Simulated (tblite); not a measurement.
**Run report: CH₁₂OSSi₅, geometry relaxation**

The run: geometry relaxation of CH₁₂OSSi₅. Method and program: GFN2-xTB geometry optimisation, gas phase (tblite 0.8.0).

It belongs to a series of runs on one base structure; here: constitutional isomer.

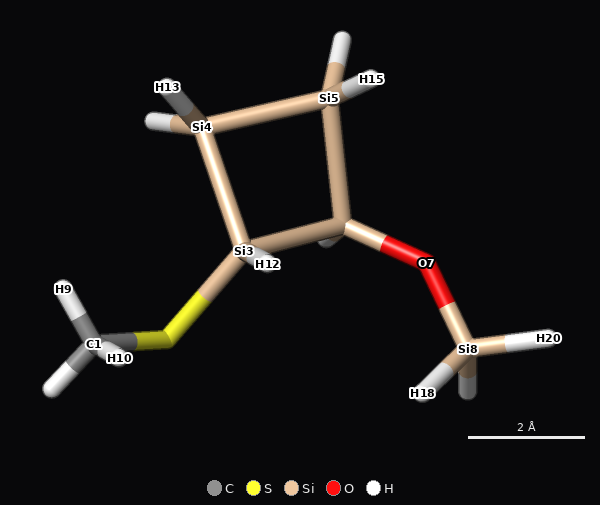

**Figure 1.** The starting structure (stick view, seen at a tilt; atoms are numbered from 1 in the order of the input). Bond lengths as drawn: C–H 1.09 to 1.10 Å, C–S 1.80 Å, H–Si 1.48 to 1.51 Å, O–Si 1.66 Å, Si–Si 2.28 to 2.30 Å and S–Si 2.14 Å.

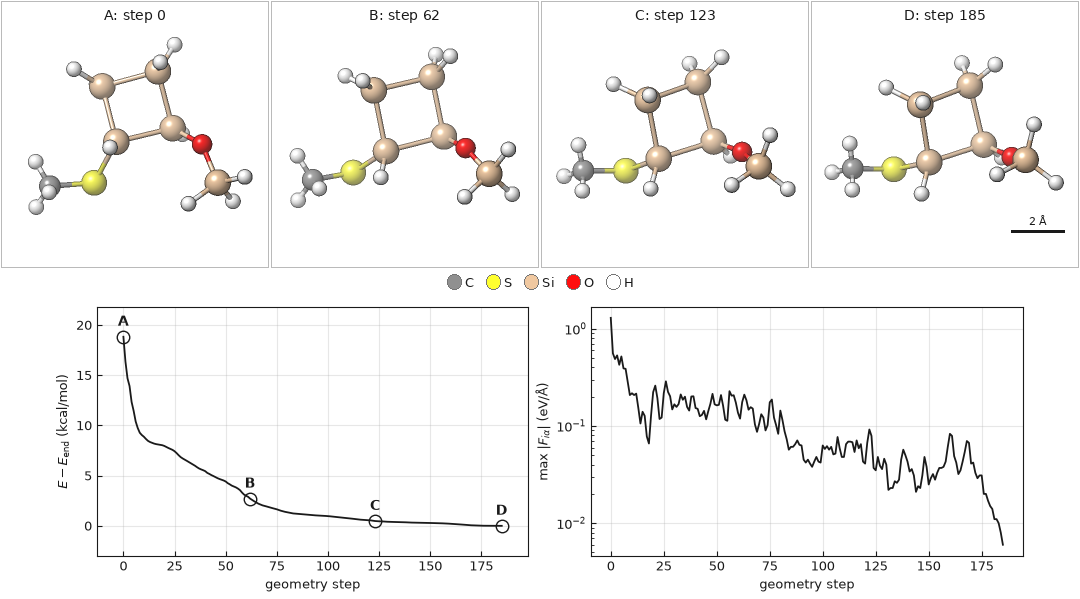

**Figure 2.** Frames of the relaxation (ball-and-stick view, seen at a tilt) above the curves, on which the letters mark them (steps are counted from 0).

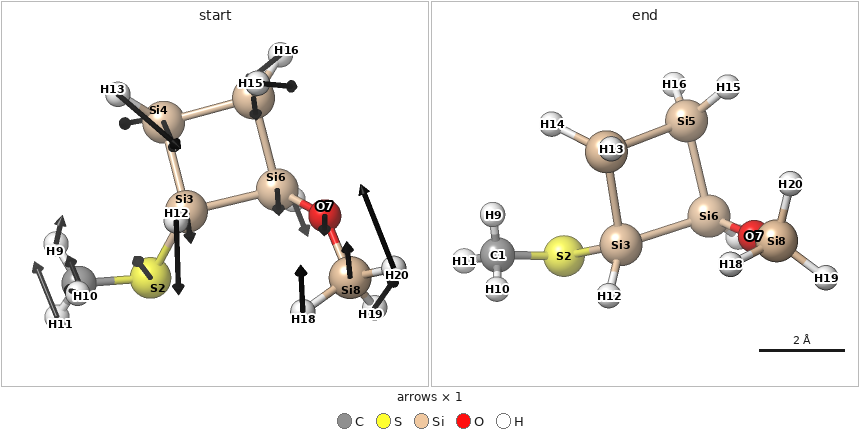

**Figure 3.** Before (left) and after (right) the relaxation, at one scale (ball-and-stick view, seen at a tilt). The black arrows give the displacements, at true length. Over 185 geometry steps the energy falls by 18.8 kcal/mol. Largest force component: 1.3 eV/Å at the start, 0.006 eV/Å at the end. The largest move after the best rigid fit is that of H13, 2.75 Å. By element the largest moves are H 2.75 Å, Si 1.48 Å, S 1.05 Å, C 0.90 Å, O 0.71 Å. Distances before and after: Si3–Si4 2.296 → 2.389 Å, Si4–Si5 2.293 → 2.373 Å, Si3–Si6 2.278 → 2.345 Å, O7–Si8 1.658 → 1.610 Å. Among the angles that change: Si6–O7–Si8 140.0° → 153.1°, Si5–Si6–H17 113.6° → 126.6°, O7–Si6–H17 112.0° → 99.5°. (Atoms are counted from 1 in the order of the input.)

The input and output of the run follow.

**Input**
```
{"job": {"kind": "relax", "xc": "GFN2-xTB", "basis": "xTB"}, "charge": 0, "multiplicity": 1}
C     -3.042900    -2.074200    -0.550200
S     -1.550900    -1.439900    -1.335000
Si    -0.662300    -0.205700     0.175000
Si    -1.593700     1.885800     0.348000
Si     0.534200     2.615300     0.792800
Si     1.242300     0.851500    -0.490100
O      2.632300     0.152800     0.075600
Si     3.498400    -1.253400    -0.071800
H     -3.721500    -1.253400    -0.291100
H     -2.817800    -2.642300     0.357700
H     -3.570000    -2.736100    -1.251300
H     -0.558200    -0.924800     1.471000
H     -2.549900     2.034700     1.502300
H     -2.130300     2.403200    -0.930000
H      0.889600     2.490100     2.227300
H      0.838500     3.965500     0.240900
H      1.327100     1.166300    -1.936500
H      2.633200    -2.396200     0.347200
H      3.900100    -1.434500    -1.483300
H      4.696800    -1.193900     0.798400
```

The first line tells a small driver script what to run in tblite; the rest is the geometry in Å.

Launch command:
```bash
OMP_NUM_THREADS=1 python <driver script> task.json out
```

**Log**
```
step      E/eV     max force
  0    -660.21636    1.427
  1    -660.32387    0.689
  2    -660.39569    0.528
  3    -660.42926    0.585
  4    -660.49773    0.505
  5    -660.53625    0.569
  6    -660.58230    0.462
  7    -660.61040    0.410
  8    -660.63083    0.291
  9    -660.64077    0.250
 10    -660.64808    0.239
 11    -660.65755    0.238
 12    -660.66586    0.240
 13    -660.67090    0.158
 14    -660.67449    0.128
 15    -660.67774    0.163
 16    -660.68006    0.138
 17    -660.68163    0.080
 18    -660.68291    0.081
 19    -660.68471    0.164
 20    -660.68785    0.258
 21    -660.69235    0.285
 22    -660.69682    0.202
 23    -660.70059    0.156
 24    -660.70485    0.164
 25    -660.71063    0.276
 26    -660.71869    0.338
 27    -660.72795    0.257
 28    -660.73613    0.226
 29    -660.74205    0.165
 30    -660.74694    0.192
 31    -660.75222    0.179
 32    -660.75754    0.169
 33    -660.76255    0.212
 34    -660.76762    0.190
 35    -660.77339    0.222
 36    -660.77970    0.186
 37    -660.78524    0.185
 38    -660.78927    0.223
 39    -660.79271    0.205
 40    -660.79678    0.197
 41    -660.80423    0.190
 42    -660.80866    0.151
 43    -660.81374    0.185
 44    -660.81792    0.174
 45    -660.82264    0.164
 46    -660.82699    0.165
 47    -660.83070    0.174
 48    -660.83380    0.222
 49    -660.83705    0.200
 50    -660.84135    0.196
 51    -660.84861    0.201
 52    -660.85361    0.240
 53    -660.85929    0.191
 54    -660.86303    0.132
 55    -660.86681    0.127
 56    -660.87210    0.265
 57    -660.87872    0.218
 58    -660.88925    0.246
 59    -660.89803    0.187
 60    -660.90294    0.172
 61    -660.90782    0.166
 62    -660.91564    0.228
 63    -660.92160    0.240
 64    -660.92714    0.208
 65    -660.93196    0.160
 66    -660.93722    0.214
 67    -660.94081    0.200
 68    -660.94447    0.124
 69    -660.94675    0.107
 70    -660.94924    0.119
 71    -660.95187    0.160
 72    -660.95454    0.144
 73    -660.95681    0.098
 74    -660.95898    0.107
 75    -660.96150    0.180
 76    -660.96461    0.192
 77    -660.96767    0.126
 78    -660.97015    0.113
 79    -660.97237    0.104
 80    -660.97417    0.206
 81    -660.97634    0.137
 82    -660.97804    0.095
 83    -660.97938    0.077
 84    -660.98018    0.072
 85    -660.98116    0.077
 86    -660.98186    0.066
 87    -660.98266    0.070
 88    -660.98360    0.073
 89    -660.98452    0.066
 90    -660.98525    0.067
 91    -660.98591    0.063
 92    -660.98660    0.051
 93    -660.98723    0.047
 94    -660.98773    0.043
 95    -660.98815    0.044
 96    -660.98864    0.049
 97    -660.98920    0.051
 98    -660.98975    0.050
 99    -660.99028    0.049
100    -660.99090    0.078
101    -660.99174    0.067
102    -660.99280    0.077
103    -660.99393    0.065
104    -660.99472    0.068
105    -660.99555    0.060
106    -660.99645    0.060
107    -660.99745    0.082
108    -660.99823    0.060
109    -660.99922    0.060
110    -660.99995    0.062
111    -661.00103    0.069
112    -661.00217    0.077
113    -661.00327    0.076
114    -661.00431    0.081
115    -661.00541    0.070
116    -661.00637    0.085
117    -661.00693    0.071
118    -661.00745    0.082
119    -661.00791    0.046
120    -661.00859    0.045
121    -661.00946    0.077
122    -661.01088    0.108
123    -661.01213    0.088
124    -661.01291    0.050
125    -661.01331    0.041
126    -661.01360    0.068
127    -661.01403    0.042
128    -661.01476    0.039
129    -661.01521    0.051
130    -661.01567    0.045
131    -661.01593    0.026
132    -661.01613    0.027
133    -661.01633    0.026
134    -661.01652    0.028
135    -661.01671    0.030
136    -661.01693    0.038
137    -661.01723    0.051
138    -661.01766    0.061
139    -661.01816    0.054
140    -661.01858    0.047
141    -661.01886    0.040
142    -661.01910    0.043
143    -661.01932    0.034
144    -661.01950    0.024
145    -661.01962    0.029
146    -661.01974    0.028
147    -661.01991    0.039
148    -661.02014    0.050
149    -661.02041    0.041
150    -661.02065    0.032
151    -661.02081    0.030
152    -661.02098    0.037
153    -661.02125    0.039
154    -661.02152    0.042
155    -661.02181    0.044
156    -661.02212    0.041
157    -661.02247    0.044
158    -661.02290    0.053
159    -661.02342    0.061
160    -661.02410    0.084
161    -661.02478    0.080
162    -661.02553    0.052
163    -661.02614    0.051
164    -661.02667    0.047
165    -661.02708    0.046
166    -661.02763    0.046
167    -661.02837    0.068
168    -661.02923    0.081
169    -661.02998    0.071
170    -661.03050    0.057
171    -661.03089    0.050
172    -661.03130    0.037
173    -661.03177    0.038
174    -661.03202    0.036
175    -661.03228    0.033
176    -661.03243    0.022
177    -661.03256    0.022
178    -661.03264    0.018
179    -661.03270    0.017
180    -661.03275    0.017
181    -661.03279    0.015
182    -661.03282    0.012
183    -661.03285    0.012
184    -661.03286    0.010
185    -661.03288    0.007
```

**Trajectory as extended XYZ (Å, eV, eV/Å), 5 of the 186 frames kept, from step=0 to step=185**
```
20
Properties=species:S:1:pos:R:3:forces:R:3 step=0 energy=-660.21636
C    -3.0429   -2.0742   -0.5502   -0.8110  -0.1800   0.3280
S    -1.5509   -1.4399   -1.3350    0.0420  -0.4210  -0.2770
Si   -0.6623   -0.2057    0.1750   -0.2790  -0.8760   0.1210
Si   -1.5937    1.8858    0.3480   -1.1060   0.4320   0.7920
Si    0.5342    2.6153    0.7928    0.6030   0.9840   0.0240
Si    1.2423    0.8515   -0.4901    1.2950  -0.2740  -0.1900
O     2.6323    0.1528    0.0756    0.0990  -0.6010  -0.4300
Si    3.4984   -1.2534   -0.0718   -0.1890  -0.0290   0.0570
H    -3.7215   -1.2534   -0.2911    0.2410  -0.0790  -0.0720
H    -2.8178   -2.6423    0.3577    0.1360   0.1480  -0.2260
H    -3.5700   -2.7361   -1.2513    0.3620   0.2410   0.1140
H    -0.5582   -0.9248    1.4710   -0.1530  -0.0980  -0.2860
H    -2.5499    2.0347    1.5023    0.0840   0.0880  -0.6440
H    -2.1303    2.4032   -0.9300   -0.1450  -0.0520   0.3470
H     0.8896    2.4901    2.2273   -0.0370   0.2790  -0.2830
H     0.8385    3.9655    0.2409    0.0310  -0.2300   0.4280
H     1.3271    1.1663   -1.9365    0.1940  -0.1960   0.2070
H     2.6332   -2.3962    0.3472    0.2070   0.4750  -0.1250
H     3.9001   -1.4345   -1.4833   -0.1370   0.1410   0.2940
H     4.6968   -1.1939    0.7984   -0.4380   0.2500  -0.1790
20
Properties=species:S:1:pos:R:3:forces:R:3 step=46 energy=-660.82699
C    -3.2183   -1.9023   -0.6265    0.0470   0.0300  -0.0640
S    -1.9520   -1.1822   -1.7218   -0.1090  -0.1240  -0.0040
Si   -0.7149   -0.2937   -0.1852    0.0160   0.0050   0.0480
Si   -1.5942    1.7138    0.7430    0.1420  -0.0320  -0.0440
Si    0.5771    2.6405    0.5108    0.0330   0.0490  -0.0170
Si    1.3156    0.7533   -0.6926   -0.0050  -0.0500   0.0000
O     2.4745   -0.0563    0.1397   -0.0300   0.0410  -0.0030
Si    3.5926   -1.2322    0.2022   -0.0210   0.0620  -0.0300
H    -3.8856   -1.1100   -0.2942    0.0130  -0.0850  -0.0270
H    -2.7427   -2.3790    0.2288   -0.0360   0.0380  -0.0860
H    -3.7572   -2.6452   -1.2087   -0.0110   0.0960   0.0270
H    -0.6185   -1.4336    0.7395    0.0000  -0.0950   0.0890
H    -2.2408    1.6122    2.0599    0.0310   0.0340   0.0370
H    -2.6491    2.3675   -0.0525    0.0270  -0.0230   0.0310
H     1.2470    2.9831    1.7730    0.0030  -0.0180   0.0460
H     0.6567    3.9167   -0.2150   -0.0360   0.0130  -0.0290
H     1.8475    0.8584   -2.0588   -0.0100   0.0100   0.0240
H     2.9328   -2.4600    0.6434   -0.0440   0.0490  -0.0020
H     4.1341   -1.3785   -1.1470    0.0460  -0.0410   0.0150
H     4.5904   -0.7616    1.1586   -0.0540   0.0400  -0.0110
20
Properties=species:S:1:pos:R:3:forces:R:3 step=92 energy=-660.98660
C    -3.4475   -1.5900   -0.9054   -0.0010  -0.0150   0.0300
S    -2.0755   -0.8154   -1.8023   -0.0120   0.0020   0.0050
Si   -0.6343   -0.5933   -0.1816   -0.0180  -0.0190  -0.0010
Si   -1.1608    1.2812    1.2012    0.0140  -0.0110   0.0200
Si    0.5250    2.5227    0.0824    0.0180  -0.0050   0.0330
Si    1.2166    0.5582   -1.0394   -0.0420   0.0210   0.0100
O     2.4676    0.0436   -0.1149    0.0290  -0.0190  -0.0230
Si    3.5671   -0.8987    0.5910   -0.0300  -0.0190   0.0360
H    -3.9892   -0.8367   -0.3397    0.0210   0.0110  -0.0240
H    -3.0587   -2.3509   -0.2351   -0.0190  -0.0190  -0.0120
H    -4.0980   -2.0456   -1.6464    0.0030   0.0380   0.0320
H    -0.6557   -1.9593    0.3838    0.0180   0.0150  -0.0180
H    -0.9121    1.0443    2.6345   -0.0210  -0.0060  -0.0240
H    -2.5389    1.7991    1.2044    0.0010  -0.0110  -0.0040
H     1.5122    3.1891    0.9495   -0.0260  -0.0020  -0.0100
H     0.0189    3.6336   -0.7367    0.0020   0.0040  -0.0340
H     1.7240    0.4409   -2.4125    0.0230   0.0070  -0.0160
H     2.8613   -2.0581    1.1424    0.0050   0.0190  -0.0150
H     4.5447   -1.3020   -0.4159    0.0010   0.0110   0.0030
H     4.1282   -0.0520    1.6378    0.0350  -0.0010   0.0140
20
Properties=species:S:1:pos:R:3:forces:R:3 step=139 energy=-661.01816
C    -3.4530   -1.3542   -0.8178   -0.0120   0.0110   0.0180
S    -2.0402   -0.8452   -1.8319   -0.0250  -0.0130  -0.0140
Si   -0.5157   -0.7701   -0.2783    0.0070   0.0120  -0.0090
Si   -1.0809    1.0329    1.1814    0.0190   0.0040   0.0500
Si    0.4463    2.4044   -0.0157   -0.0240  -0.0210   0.0050
Si    1.2545    0.4908   -1.1534    0.0340   0.0030  -0.0020
O     2.5783   -0.0241   -0.3334   -0.0050  -0.0060   0.0050
Si    3.5286   -0.7863    0.7197    0.0110   0.0480  -0.0140
H    -3.6167   -0.6243   -0.0301    0.0130  -0.0020   0.0110
H    -3.2644   -2.3356   -0.3911   -0.0030   0.0170  -0.0130
H    -4.3182   -1.3919   -1.4710   -0.0040  -0.0270  -0.0130
H    -0.4835   -2.1748    0.1750   -0.0020  -0.0120  -0.0010
H    -0.7605    0.7838    2.5984    0.0080  -0.0070  -0.0330
H    -2.4968    1.4315    1.2675    0.0020   0.0090  -0.0210
H     1.3510    3.2318    0.7968    0.0140  -0.0030   0.0120
H    -0.2152    3.3976   -0.8762    0.0040   0.0110  -0.0040
H     1.7639    0.4801   -2.5324   -0.0190  -0.0070   0.0140
H     2.7423   -1.8576    1.3345   -0.0040  -0.0010  -0.0050
H     4.6567   -1.2942   -0.0553   -0.0110  -0.0050   0.0280
H     3.9182    0.2161    1.7104   -0.0040  -0.0120  -0.0140
20
Properties=species:S:1:pos:R:3:forces:R:3 step=185 energy=-661.03288
C    -3.4933   -1.3378   -0.7904   -0.0010  -0.0050   0.0010
S    -2.1366   -0.8120   -1.8711    0.0010   0.0050  -0.0010
Si   -0.5253   -0.8170   -0.4025    0.0020  -0.0020  -0.0030
Si   -0.9645    0.9230    1.1742   -0.0060   0.0030   0.0020
Si    0.5503    2.3137   -0.0107    0.0040  -0.0030   0.0020
Si    1.2503    0.4392   -1.2779   -0.0030   0.0000   0.0020
O     2.5783   -0.1613   -0.5176    0.0000  -0.0020  -0.0060
Si    3.4022   -0.6143    0.7896   -0.0010   0.0000   0.0020
H    -3.6280   -0.6092    0.0040    0.0000  -0.0010  -0.0020
H    -3.2696   -2.3150   -0.3724   -0.0020   0.0020  -0.0030
H    -4.3875   -1.3937   -1.4028    0.0050   0.0010   0.0020
H    -0.5050   -2.2405   -0.0071    0.0000   0.0030   0.0010
H    -0.5788    0.5727    2.5509   -0.0010   0.0050   0.0030
H    -2.3551    1.3779    1.3465    0.0000  -0.0030   0.0010
H     1.5475    3.0162    0.8133    0.0000   0.0030   0.0030
H    -0.0756    3.4105   -0.7655   -0.0020  -0.0040   0.0000
H     1.7476    0.4532   -2.6586    0.0020  -0.0020  -0.0030
H     2.5690   -1.5713    1.5221    0.0010   0.0040  -0.0010
H     4.6305   -1.2045    0.2743    0.0010  -0.0050  -0.0020
H     3.6383    0.5807    1.5987   -0.0020   0.0020   0.0000
```

**Summary**

| quantity | value |
| --- | --- |
| outcome | converged |
| total energy | −661.0329 eV |
| hardware | 1 CPU thread, shared host |
| wall time | 5.1 s |
| peak memory | 0.18 GiB |

Hardware: one thread of Arm Neoverse N1. The machine was shared with other jobs.
